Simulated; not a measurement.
# A look at B₂O₃ glass

A B₂O₃ glass at 1.80 g/cm³. The cell comes from a melt at 3000 K, run with Guillot and Sator's pair potential (2007) with the boron terms of Wang and co-workers (2018) and cooled to 300 K at 10 K/ps. After that the atoms were relaxed with r²SCAN in the fixed cell. The density was set from the start. At this density r²SCAN finds a pressure of −1.8 GPa: the cell would rather shrink. The frame is the periodic cell; solids at its faces reach over the edge.

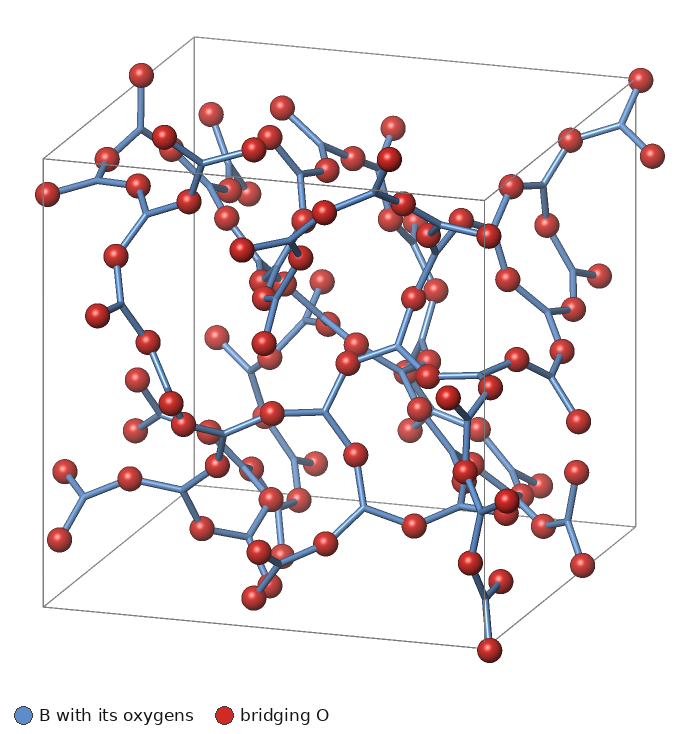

Sticks lead from each B atom to its oxygens. All 78 oxygens bridge: they belong to two or more such atoms. Neighbouring groups share one corner each, never an edge. Real B₂O₃ glass holds many flat rings of three boron atoms (boroxol rings); in this cell there are none.

Values given without a source come from calculations.

Run time: 28 min on 4 threads of Arm Neoverse V2, shared host (relaxation of atoms, r2SCAN, B2O3, 130 atoms, k-mesh 1×1×1, cutoff 500 eV).
